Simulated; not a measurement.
# Ca2MgAg3: a trial structure relaxed, part 2 of 3

Aim: relax Ca2MgAg3 from this start, ScCo3B2 type (P6/mmm, No. 191), and see where it ends.

DFT PBE, scalar-relativistic, plane waves, PAW. Earlier steps stand in the parts before.

## Step 3: A loose first relaxation

The input, input.yaml:

```yaml
crystal:
  lattice:
    - [6.4391021194, 0.0, 0.0]
    - [-3.2195510597, 5.5764260129, 0.0]
    - [0.0, 0.0, 3.9208844246]
  atoms:
    - { symbol: Ca, position: [0.3333333333, 0.6666666667, 0.0] }
    - { symbol: Ca, position: [0.6666666667, 0.3333333333, 0.0] }
    - { symbol: Mg, position: [0.0, 0.0, 0.0] }
    - { symbol: Ag, position: [0.5, 0.0, 0.5] }
    - { symbol: Ag, position: [0.5, 0.5, 0.5] }
    - { symbol: Ag, position: [0.0, 0.5, 0.5] }
basis:
  ecutwfc: 420
kpoints:
  mp_grid: { grid: [3, 3, 4] }
hamiltonian:
  xc: pbe
scf:
  occupations: { method: gaussian, width: 0.1 }
  lower_state_search: "off"
output:
  forces: true
  stress: true
  eigenvalues: true
relax:
  adjacent_minimum: "off"
  f_tol: 0.04
  max_steps: 70
  cell: { stress_tol: 0.4 }
```

The run is started by

```sh
dft run input.yaml --threads 1 --pin off --max-ram 2560MiB --backend cpu --events-out ev --progress --plain --runs-dir out
```

Log:

```text
Warning: RAYON_NUM_THREADS=1 ignored (pool sized by the plan → 1); use --threads N
Engine: dft, x86_64-unknown-linux-gnu
Pseudopotentials: kind: paw
Pseudopotential: Ca, paw, valence charge 10, recommended cutoff 420 eV (normal), Ca.paw
Pseudopotential: Mg, paw, valence charge 10, recommended cutoff 420 eV (normal), Mg.paw
Pseudopotential: Ag, paw, valence charge 19, recommended cutoff 420 eV (normal), Ag.paw
Functional definition: PBE
  parameter kappa = 0.804
  parameter beta = 0.06672455060314922
  exchange = pbe_x(kappa = kappa, mu = beta*pi^2/3)
  correlation = pbe_c(beta = beta)
Crystal: 6 atoms, lattice volume = 140.788 Å³
Basis set: ecut = 420 eV, 2773 PW (Γ), exchange–correlation on 90×90×54 points (8 copies of the dense FFT grid, shifted against one another)
Bands: 53, of which v1, the nominal top of the filled ones, is band 44 counted from 1 (43 counted from 0)
Symmetry: 24 space group operations
Space group: P6/mmm (ITA 191), of the structure as read, at distance tolerance 5.2e-5 Å
k-points: 9 of 36
Non-local potential: Ca, projectors of the file, l = 0: 3, l = 1: 2, l = 2: 2
Non-local potential: Mg, projectors of the file, l = 0: 3, l = 1: 2, l = 2: 1
Non-local potential: Ag, projectors of the file, l = 0: 3, l = 1: 2, l = 2: 2, l = 3: 1
PAW form: soft (Blöchl's): semilocal exchange-correlation on the pseudo side does not see the compensation charge
PAW one-centre angular grid: Ca, 110 points (default); XC on 64 Gauss nodes
PAW one-centre angular grid: Mg, 110 points (default); XC on 64 Gauss nodes
PAW one-centre angular grid: Ag, 590 points (default); XC on 64 Gauss nodes
Initial density: superposition of atomic densities (neutral atoms: chi_scale 0, normalization atom), corrected by the library's trained network
Initial wavefunctions: pseudopotential atomic-orbital guess
Functional: x = pbe(κ = 0.804, μ = 0.2195149727645171), c = pbe(β = 0.06672455060314922)
SCF iter   1: F=—  HF=-28326.861996 eV  |F-HF|=—  |Δ(HF+E_count)|=         —  Δρ=3.14e-3  dr2=1.80e-2  ethr=1.77e-3  ⟨swp⟩=9.4  Hψ=2068  notcnv=0  defer=1
preconditioner: auto → Resta (q_TF=auto, 2.518 Å⁻¹)  ε∞=5.0  [insulator: Δε(μ)=0.107 eV  Ē_g=11.107 eV  σ=0.100 eV  W_gap=0.53  n_scr=32 (ndim 8)  ℏωp=22.3 eV  f_vac=0.000  D(μ)=2.86/eV (n_scr^D=8)  ε∞_Penn≈5.0]
SCF iter   2: F=—  HF=-28326.860029 eV  |F-HF|=—  |Δ(HF+E_count)|=   1.97e-3  Δρ=1.46e-3  dr2=2.43e-3  ethr=2.07e-5  ⟨swp⟩=2.0  Hψ=766  notcnv=0  defer=1
SCF iter   3: F=—  HF=-28326.859885 eV  |F-HF|=—  |Δ(HF+E_count)|=   1.44e-4  Δρ=7.32e-4  dr2=8.92e-4  ethr=2.79e-6  ⟨swp⟩=2.7  Hψ=811  notcnv=0  defer=1
SCF iter   4: F=—  HF=-28326.859829 eV  |F-HF|=—  |Δ(HF+E_count)|=   5.65e-5  Δρ=1.15e-4  dr2=2.49e-5  ethr=1.02e-6  ⟨swp⟩=2.0  Hψ=528  notcnv=0  defer=1
SCF iter   5: F=—  HF=-28326.859797 eV  |F-HF|=—  |Δ(HF+E_count)|=   3.21e-5  Δρ=2.92e-5  dr2=1.66e-6  ethr=2.86e-8  ⟨swp⟩=2.0  Hψ=637  notcnv=0  defer=1
SCF iter   6: F=—  HF=-28326.859797 eV  |F-HF|=—  |Δ(HF+E_count)|=   6.60e-9  Δρ=7.71e-6  dr2=1.43e-7  ethr=1.90e-9  ⟨swp⟩=2.0  Hψ=826  notcnv=0  defer=1
SCF iter   7: F=-28326.859797 eV  HF=-28326.859797 eV  |F-HF|=2.23e-9  |Δ(HF+E_count)|=   5.15e-9  Δρ=1.71e-6  dr2=3.66e-9  ethr=1.15e-10  ⟨swp⟩=9.1  Hψ=1884  notcnv=0
SCF 1 converged in 7 iterations: F = -28326.859797 eV  dr2 = 3.66e-9
relax step   1: F+E_penalty+E_count = -28326.85979653 eV  Δ(F+E_penalty+E_count) = +0.000e0 eV  max|allowed force component| = 1.156e-17 eV/Å  Δτ_max = 0.0000 Å  P = +11.748 GPa  Ω = 140.788 Å³  (7 SCF iters, dr2 threshold 1.00e-7 eV, accepted)
Crystal: 6 atoms, lattice volume = 153.366 Å³
Basis set: ecut = 420 eV, 2941 PW (Γ), exchange–correlation on 90×90×54 points (8 copies of the dense FFT grid, shifted against one another)
Initial density: handed on by an earlier stage of this run
Initial wavefunctions: those handed on with the density
iter 1 solved again at ethr=3.00e-4 eV; its pass at ethr=3.10e-3 eV (dr2=2.61e-1 eV) is discarded
SCF iter   1: F=—  HF=-28327.791372 eV  |F-HF|=—  |Δ(HF+E_count)|=         —  Δρ=9.85e-3  dr2=2.72e-1  ethr=3.00e-4  ⟨swp⟩=1.7  Hψ=2022  notcnv=0
preconditioner: auto → LDOS  [metal: Δε(μ)=0.088 eV  Ē_g=6.905 eV  σ=0.100 eV  W_gap=0.46  n_scr=44 (ndim 8)  ℏωp=18.7 eV  f_vac=0.012  D(μ)=3.96/eV (n_scr^D=26)  β→1.0]
SCF iter   2: F=—  HF=-28327.778983 eV  |F-HF|=—  |Δ(HF+E_count)|=   1.24e-2  Δρ=1.45e-2  dr2=2.76e-1  ethr=3.00e-4  ⟨swp⟩=2.8  Hψ=940  notcnv=0
preconditioner: auto → Kerker (q_TF=auto, 2.482 Å⁻¹)  [metal: Δε(μ)=0.062 eV  Ē_g=6.453 eV  σ=0.100 eV  W_gap=0.31  n_scr=44 (ndim 8)  ℏωp=18.7 eV  f_vac=0.008  D(μ)=4.69/eV (n_scr^D=32)  β→0.5]
SCF iter   3: F=—  HF=-28327.715821 eV  |F-HF|=—  |Δ(HF+E_count)|=   6.32e-2  Δρ=3.19e-3  dr2=1.92e-2  ethr=3.00e-4  ⟨swp⟩=2.0  Hψ=785  notcnv=0  defer=11
SCF iter   4: F=—  HF=-28327.709674 eV  |F-HF|=—  |Δ(HF+E_count)|=   6.15e-3  Δρ=7.19e-4  dr2=1.15e-3  ethr=2.21e-5  ⟨swp⟩=2.6  Hψ=780  notcnv=0  defer=11
SCF iter   5: F=—  HF=-28327.709522 eV  |F-HF|=—  |Δ(HF+E_count)|=   1.51e-4  Δρ=1.87e-4  dr2=9.85e-5  ethr=1.33e-6  ⟨swp⟩=2.0  Hψ=631  notcnv=0  defer=11
SCF iter   6: F=—  HF=-28327.709593 eV  |F-HF|=—  |Δ(HF+E_count)|=   7.03e-5  Δρ=4.61e-5  dr2=7.58e-6  ethr=1.13e-7  ⟨swp⟩=2.0  Hψ=641  notcnv=0  defer=15
SCF iter   7: F=—  HF=-28327.709593 eV  |F-HF|=—  |Δ(HF+E_count)|=   1.77e-7  Δρ=1.58e-5  dr2=8.35e-7  ethr=8.72e-9  ⟨swp⟩=2.0  Hψ=554  notcnv=0  defer=15
SCF iter   8: F=-28327.709593 eV  HF=-28327.709593 eV  |F-HF|=2.83e-8  |Δ(HF+E_count)|=   1.22e-8  Δρ=6.63e-6  dr2=9.03e-8  ethr=6.90e-10  ⟨swp⟩=9.1  Hψ=1819  notcnv=0
the search or the solves at the SCF's close seem to have found levels that the self-consistency loop had missed (the run counts 1). By its estimate they hold under 1e-12 electrons; where the run keeps them, the occupations were computed again with them
SCF 2 converged in 8 iterations: F = -28327.709593 eV  dr2 = 9.03e-8
relax step   2: F+E_penalty+E_count = -28327.70959253 eV  Δ(F+E_penalty+E_count) = -8.498e-1 eV  max|allowed force component| = 1.581e-17 eV/Å  Δτ_max = 0.0000 Å  P = +6.055 GPa  Ω = 153.366 Å³  energy of the carried Pulay correction = -2.184e-3 eV  (8 SCF iters, dr2 threshold 6.00e-7 eV, accepted)
Crystal: 6 atoms, lattice volume = 162.684 Å³
Basis set: ecut = 420 eV, 3159 PW (Γ), exchange–correlation on 90×90×54 points (8 copies of the dense FFT grid, shifted against one another)
iter 1 solved again at ethr=1.37e-4 eV; its pass at ethr=3.10e-3 eV (dr2=1.19e-1 eV) is discarded
SCF iter   1: F=—  HF=-28328.169684 eV  |F-HF|=—  |Δ(HF+E_count)|=         —  Δρ=6.54e-3  dr2=1.23e-1  ethr=1.37e-4  ⟨swp⟩=1.1  Hψ=2038  notcnv=0
preconditioner: auto → LDOS  [metal: Δε(μ)=0.036 eV  Ē_g=6.544 eV  σ=0.100 eV  W_gap=0.20  n_scr=44 (ndim 8)  ℏωp=18.2 eV  f_vac=0.017  D(μ)=5.74/eV (n_scr^D=44)  β→1.0]
SCF iter   2: F=—  HF=-28328.164303 eV  |F-HF|=—  |Δ(HF+E_count)|=   5.38e-3  Δρ=9.34e-3  dr2=1.23e-1  ethr=1.37e-4  ⟨swp⟩=2.1  Hψ=919  notcnv=0
SCF iter   3: F=—  HF=-28328.135583 eV  |F-HF|=—  |Δ(HF+E_count)|=   2.87e-2  Δρ=1.84e-3  dr2=7.89e-3  ethr=1.37e-4  ⟨swp⟩=2.0  Hψ=690  notcnv=0
SCF iter   4: F=—  HF=-28328.133761 eV  |F-HF|=—  |Δ(HF+E_count)|=   1.82e-3  Δρ=4.22e-4  dr2=5.82e-4  ethr=9.07e-6  ⟨swp⟩=2.7  Hψ=755  notcnv=0
SCF iter   5: F=—  HF=-28328.133932 eV  |F-HF|=—  |Δ(HF+E_count)|=   1.71e-4  Δρ=9.17e-5  dr2=1.41e-5  ethr=6.69e-7  ⟨swp⟩=2.0  Hψ=687  notcnv=0
SCF iter   6: F=—  HF=-28328.133933 eV  |F-HF|=—  |Δ(HF+E_count)|=   3.84e-7  Δρ=2.64e-5  dr2=1.00e-6  ethr=1.62e-8  ⟨swp⟩=2.0  Hψ=822  notcnv=0
SCF iter   7: F=-28328.133933 eV  HF=-28328.133933 eV  |F-HF|=1.49e-7  |Δ(HF+E_count)|=   4.85e-7  Δρ=8.76e-6  dr2=2.04e-7  ethr=6.90e-10  ⟨swp⟩=9.2  Hψ=1938  notcnv=0
SCF 3 converged in 7 iterations: F = -28328.133933 eV  dr2 = 2.04e-7
relax step   3: F+E_penalty+E_count = -28328.13393304 eV  Δ(F+E_penalty+E_count) = -4.243e-1 eV  max|allowed force component| = 5.705e-17 eV/Å  Δτ_max = 0.0000 Å  P = +2.728 GPa  Ω = 162.684 Å³  energy of the carried Pulay correction = -3.725e-3 eV  (7 SCF iters, dr2 threshold 6.00e-7 eV, accepted)
[... from here on, the SCF cycles and remarks between the steps are left out ...]
relax step   4: F+E_penalty+E_count = -28328.39167971 eV  Δ(F+E_penalty+E_count) = -2.577e-1 eV  max|allowed force component| = 4.780e-17 eV/Å  Δτ_max = 0.0000 Å  P = +0.647 GPa  Ω = 168.211 Å³  energy of the carried Pulay correction = -4.654e-3 eV  (6 SCF iters, dr2 threshold 6.00e-7 eV, accepted)
relax step   5: F+E_penalty+E_count = -28328.59122773 eV  Δ(F+E_penalty+E_count) = -1.995e-1 eV  max|allowed force component| = 5.089e-17 eV/Å  Δτ_max = 0.0000 Å  P = -0.780 GPa  Ω = 168.846 Å³  energy of the carried Pulay correction = -4.876e-3 eV  (6 SCF iters, dr2 threshold 6.00e-7 eV, accepted)
relax step   6: F+E_penalty+E_count = -28328.68244457 eV  Δ(F+E_penalty+E_count) = -9.122e-2 eV  max|allowed force component| = 8.327e-17 eV/Å  Δτ_max = 0.0000 Å  P = -1.256 GPa  Ω = 164.071 Å³  energy of the carried Pulay correction = -4.321e-3 eV  (6 SCF iters, dr2 threshold 6.00e-7 eV, accepted)
relax step   7: F+E_penalty+E_count = -28328.70023442 eV  Δ(F+E_penalty+E_count) = -1.779e-2 eV  max|allowed force component| = 3.855e-17 eV/Å  Δτ_max = 0.0000 Å  P = +0.522 GPa  Ω = 157.876 Å³  energy of the carried Pulay correction = -3.334e-3 eV  (6 SCF iters, dr2 threshold 6.00e-7 eV, accepted)
relax step   8: F+E_penalty+E_count = -28328.70327494 eV  Δ(F+E_penalty+E_count) = -3.041e-3 eV  max|allowed force component| = 8.327e-17 eV/Å  Δτ_max = 0.0000 Å  P = +0.040 GPa  Ω = 159.518 Å³  energy of the carried Pulay correction = -3.599e-3 eV  (5 SCF iters, dr2 threshold 6.00e-7 eV, accepted)
relax step   9: F+E_penalty+E_count = -28328.79701690 eV  Δ(F+E_penalty+E_count) = -9.374e-2 eV  max|allowed force component| = 8.327e-17 eV/Å  Δτ_max = 0.0000 Å  P = +1.010 GPa  Ω = 159.518 Å³  stress off target by 2.70e0 GPa  SCF on the basis re-selected at this cell (its energy is not comparable with the rows above)  (6 SCF iters)
relax step  10: F+E_penalty+E_count = -28328.84145778 eV  Δ(F+E_penalty+E_count) = -4.444e-2 eV  max|allowed force component| = 3.624e-17 eV/Å  Δτ_max = 0.0000 Å  P = +0.559 GPa  Ω = 161.081 Å³  energy of the carried Pulay correction = -2.837e-4 eV  (6 SCF iters, dr2 threshold 6.00e-7 eV, accepted)
relax step  11: F+E_penalty+E_count = -28328.85891913 eV  Δ(F+E_penalty+E_count) = -1.746e-2 eV  max|allowed force component| = 7.324e-17 eV/Å  Δτ_max = 0.0000 Å  P = +0.049 GPa  Ω = 163.171 Å³  energy of the carried Pulay correction = -6.548e-4 eV  (6 SCF iters, dr2 threshold 6.00e-7 eV, accepted)
iter 1 solved again at ethr=5.58e-7 eV; its pass at ethr=3.10e-3 eV (dr2=4.86e-4 eV) is discarded
SCF iter   1: F=—  HF=-28328.859173 eV  |F-HF|=—  |Δ(HF+E_count)|=         —  Δρ=1.14e-4  dr2=1.71e-6  ethr=5.58e-7  ⟨swp⟩=3.1  Hψ=3263  notcnv=0
preconditioner: auto → LDOS  [metal: Δε(μ)=0.104 eV  Ē_g=6.045 eV  σ=0.100 eV  W_gap=0.47  n_scr=44 (ndim 8)  ℏωp=18.2 eV  f_vac=0.028  D(μ)=4.88/eV (n_scr^D=26)  β→1.0]
SCF iter   2: F=—  HF=-28328.859423 eV  |F-HF|=—  |Δ(HF+E_count)|=   2.50e-4  Δρ=1.65e-5  dr2=2.58e-7  ethr=1.96e-9  ⟨swp⟩=2.0  Hψ=866  notcnv=0
SCF iter   3: F=—  HF=-28328.859423 eV  |F-HF|=—  |Δ(HF+E_count)|=   5.97e-8  Δρ=1.19e-5  dr2=1.98e-7  ethr=2.97e-10  ⟨swp⟩=2.0  Hψ=862  notcnv=0
SCF iter   4: F=—  HF=-28328.859423 eV  |F-HF|=—  |Δ(HF+E_count)|=   1.97e-8  Δρ=3.58e-6  dr2=1.80e-8  ethr=2.27e-10  ⟨swp⟩=2.0  Hψ=614  notcnv=0
SCF iter   5: F=-28328.859423 eV  HF=-28328.859423 eV  |F-HF|=4.22e-10  |Δ(HF+E_count)|=   3.40e-9  Δρ=6.89e-7  dr2=7.69e-10  ethr=4.41e-12  ⟨swp⟩=4.6  Hψ=1844  notcnv=0
SCF 12 converged in 5 iterations: F = -28328.859423 eV  dr2 = 7.69e-10
relax step  12: F+E_penalty+E_count = -28328.85942327 eV  Δ(F+E_penalty+E_count) = -5.041e-4 eV  max|allowed force component| = 9.714e-17 eV/Å  Δτ_max = 0.0000 Å  P = +0.045 GPa  Ω = 163.171 Å³  stress off target by 3.26e-1 GPa  SCF on the basis re-selected at this cell (its energy is not comparable with the rows above)  (5 SCF iters)
basis re-selected at this cell: Δ(F+E_penalty+E_count) = -5.041e-4 eV, ΔP = -0.004 GPa vs the last step (what re-selecting the basis moved, of the pressure what is left beyond the Pulay correction that the steps carried, after the strain that the cell walked since its last selection, with what the two solves' SCF thresholds leave and, on support functions, any second-order correction that the steps lacked; it is no measure of the basis error at this ecutwfc). This SCF's stress stands 3.26e-1 GPa from its target on what of the cell is left free (relax.cell.stress_tol is 4.00e-1 GPa) and its largest allowed force component is 9.71e-17 eV/Å (relax.f_tol is 4.00e-2 eV/Å): within both
SCF converged after 5 iterations
Free energy (F): -28328.859423 eV
Harris-Foulkes:  -28328.859423 eV  (|F-HF|=4.22e-10)
Internal energy: -28328.835015 eV  (E = F + TS)
E sigma→0 (E₀):  -28328.847219 eV
Entropy (-TS):   -0.024409 eV (-4.068 meV/atom)
Fermi energy:    8.325189 eV
--- Per-component energies (eV) ---
  E_band       = -1816.351569
  E_kinetic    = 2211.231407
  E_local      = -13427.127471  (includes V_loc(G=0)·N_el)
  E_nonlocal   = 462.453994
  E_hartree    = 5706.111107
  E_xc         = -855.044287
  E_vxc        = -1080.179237  (∫ρ·V_xc dr)
  E_paw        = -13716.143625  (= ΣΔE_a)
  E_vpaw       = -1394.956281  (= ΣTr[D̂ρ^β])
  E_aug_tail   = 0.000911  (compensation charges beyond the density's cutoff)
  E_ewald      = -8710.317050
  E_smearing   = -0.024409  (= −TS)
  E_closure    = -0.000000  (closes the sum)
  Σ components = -28328.859423   (vs F -28328.859423, Δ=0.00e0)
--- Forces (eV/Å), atoms counted from 1 ---
  atom   1  Ca     0.00000000     0.00000000    -0.00000000
  atom   2  Ca    -0.00000000    -0.00000000     0.00000000
  atom   3  Mg     0.00000000     0.00000000     0.00000000
  atom   4  Ag     0.00000000     0.00000000     0.00000000
  atom   5  Ag     0.00000000     0.00000000     0.00000000
  atom   6  Ag     0.00000000     0.00000000     0.00000000
  max |Σ_I F_I| component: 9.25e-18 eV/Å
--- Stress (GPa, compression-positive) ---
       -0.095424      -0.000000      -0.000000
       -0.000000      -0.095424       0.000000
       -0.000000       0.000000       0.325732
  P = ⅓ Tr σ = 0.0450 GPa (0.450 kbar)
--- Band table (eV; the first three rows and the last of 9) ---
  k-point 0: bands = ["-83.6124", "-83.6088", "-83.6088", "-67.8349", "-47.1968", "-47.1914", "-47.1914", "-47.1136", "-47.0665", "-47.0665", "-46.9753", "-46.9753", "-46.9582", "-34.6081", "-34.5845", "-34.5845", "-33.0306", "-33.0036", "-14.1517", "-14.1517", "-14.0262", "-14.0084", "-14.0084", "-13.9985", "2.4952", "3.1779", "3.3507", "3.4528", "3.4528", "3.7174", "3.7174", "3.7879", "4.0232", "4.0232", "4.3569", "4.3569", "4.4161", "4.6534", "4.6534", "5.2187", "7.8559", "8.0419", "8.0554", "8.0554", "9.1089", "9.1089", "9.2221", "9.9363", "9.9363", "11.2569", "12.1770", "12.1770", "12.2707"]
  k-point 1: bands = ["-83.6124", "-83.6088", "-83.6088", "-67.8349", "-47.1968", "-47.1914", "-47.1914", "-47.1135", "-47.0665", "-47.0665", "-46.9753", "-46.9753", "-46.9582", "-34.6081", "-34.5845", "-34.5845", "-33.0303", "-33.0037", "-14.1498", "-14.1498", "-14.0339", "-14.0091", "-14.0091", "-13.9966", "2.6518", "3.2108", "3.4545", "3.4545", "3.5036", "3.7218", "3.7218", "3.8297", "4.0156", "4.0156", "4.3516", "4.3516", "4.4097", "4.6583", "4.6583", "5.2188", "6.5956", "8.4184", "8.4404", "8.4404", "9.1259", "9.1259", "9.7394", "9.7394", "9.7787", "10.9381", "10.9381", "11.4966", "12.4098"]
  k-point 2: bands = ["-83.6124", "-83.6088", "-83.6088", "-67.8349", "-47.1968", "-47.1914", "-47.1914", "-47.1135", "-47.0665", "-47.0665", "-46.9753", "-46.9753", "-46.9582", "-34.6081", "-34.5845", "-34.5845", "-33.0299", "-33.0039", "-14.1479", "-14.1479", "-14.0416", "-14.0097", "-14.0097", "-13.9948", "2.7618", "3.0858", "3.4539", "3.4539", "3.7211", "3.7211", "3.8135", "4.0104", "4.0104", "4.3552", "4.3552", "4.4033", "4.6331", "4.6639", "4.6639", "4.8790", "5.2189", "9.1388", "9.1784", "9.1784", "9.3306", "9.3306", "9.5186", "9.5186", "9.6285", "9.6285", "10.1350", "11.6241", "12.1859"]
  k-point 8: bands = ["-83.6106", "-83.6106", "-83.6088", "-67.8349", "-47.1941", "-47.1941", "-47.1914", "-47.0893", "-47.0893", "-47.0641", "-46.9777", "-46.9675", "-46.9675", "-34.6081", "-34.5845", "-34.5845", "-33.0169", "-33.0169", "-14.1659", "-14.0794", "-14.0794", "-14.0182", "-14.0182", "-13.9920", "3.5296", "3.5296", "3.5779", "3.5779", "3.6778", "3.7116", "3.9670", "4.0169", "4.0169", "4.1408", "4.1408", "4.2169", "4.2541", "4.2541", "4.6011", "5.9179", "5.9179", "6.7569", "6.9044", "7.2281", "7.2281", "9.5996", "10.6838", "10.6838", "11.0071", "11.0071", "11.3772", "11.6548", "11.6548"]
--- Relaxed structure (10 steps of the walk, 10 accepted, 2 SCFs on fresh bases) ---
  F+E_penalty+E_count = -28328.85942327 eV   max|allowed force component| = 9.714e-17 eV/Å   (the final SCF, on the basis selected at the relaxed cell)
  cell:  # Å, volume = 163.1713 Å³
    - [6.116477854780192, 1.746494946081849e-33, -6.356910514648626e-34]
    - [-3.058238927390096, 5.297025203924593, 3.0704685233674914e-33]
    - [-3.87083648673741e-34, 1.9354182433687055e-33, 5.036284038719379]
  atoms:
    - { symbol: Ca, position: [0.33333333333333337, 0.6666666666666669, 0.0] }
    - { symbol: Ca, position: [0.6666666666666667, 0.33333333333333337, 2.1382117680737565e-50] }
    - { symbol: Mg, position: [-2.2556523025509793e-34, -3.9453719391066593e-35, -7.721336384202043e-84] }
    - { symbol: Ag, position: [0.5, 1.4474358451373085e-34, 0.5000000000000001] }
    - { symbol: Ag, position: [0.5, 0.5000000000000001, 0.5000000000000001] }
    - { symbol: Ag, position: [5.551115123125783e-17, 0.5000000000000001, 0.5000000000000001] }
```

Run time: 1.9 min. Hardware: 1 thread of AMD EPYC (Zen 3), shared host; peak memory 0.47 GiB.

Relaxation path:

| step | E - E(step 1) (eV/cell) | largest force component (eV/Å) | pressure (GPa) | volume (Å³) |
| --- | --- | --- | --- | --- |
| 1 | 0.0000 | 0.0000 | 11.75 | 140.79 |
| 2 | -0.8498 | 0.0000 | 6.06 | 153.37 |
| 3 | -1.2741 | 0.0000 | 2.73 | 162.68 |
| 4 | -1.5319 | 0.0000 | 0.65 | 168.21 |
| 5 | -1.7314 | 0.0000 | -0.78 | 168.85 |
| 6 | -1.8226 | 0.0000 | -1.26 | 164.07 |
| 7 | -1.8404 | 0.0000 | 0.52 | 157.88 |
| 8 | -1.8435 | 0.0000 | 0.04 | 159.52 |
| 9 | -1.9372 | 0.0000 | 1.01 | 159.52 |
| 10 | -1.9817 | 0.0000 | 0.56 | 161.08 |
| 11 | -1.9991 | 0.0000 | 0.05 | 163.17 |
| 12 | -1.9996 | 0.0000 | 0.04 | 163.17 |

Step 1 is the start. Steps 9, 12 each repeat the geometry before them on a plane-wave basis chosen anew, so the energy can jump there without any move.

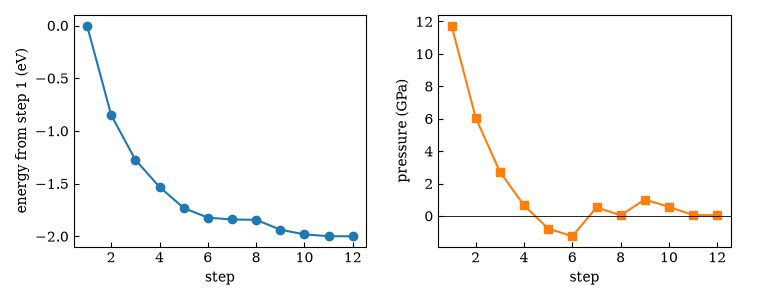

Energy and pressure along the relaxation.

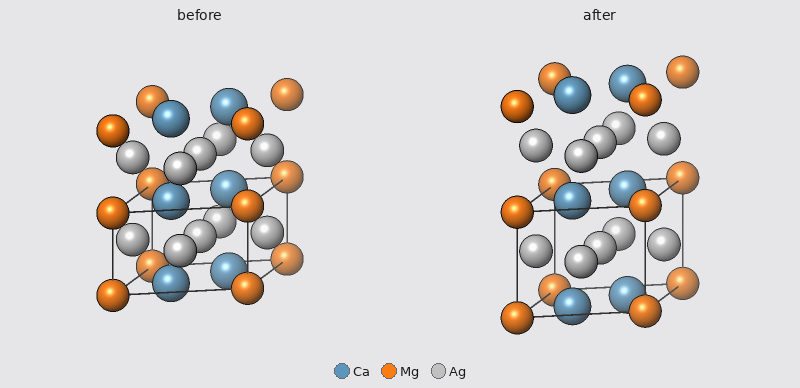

Before and after, at one scale.

|  | before | after | change |
| --- | --- | --- | --- |
| a (Å) | 6.439 | 6.116 | -5.0 % |
| b (Å) | 6.439 | 6.116 | -5.0 % |
| c (Å) | 3.921 | 5.036 | +28.4 % |
| volume (Å³/atom) | 23.46 | 27.20 | +15.9 % |
| shortest distance (Å) | 2.702 | 3.058 | +13.2 % |
| space group (0.01 Å) | P6/mmm | P6/mmm | same |

The run keeps the 24 symmetry operations of the start, so it could not have lowered the symmetry.

(Part 2 of 3 ends here.)
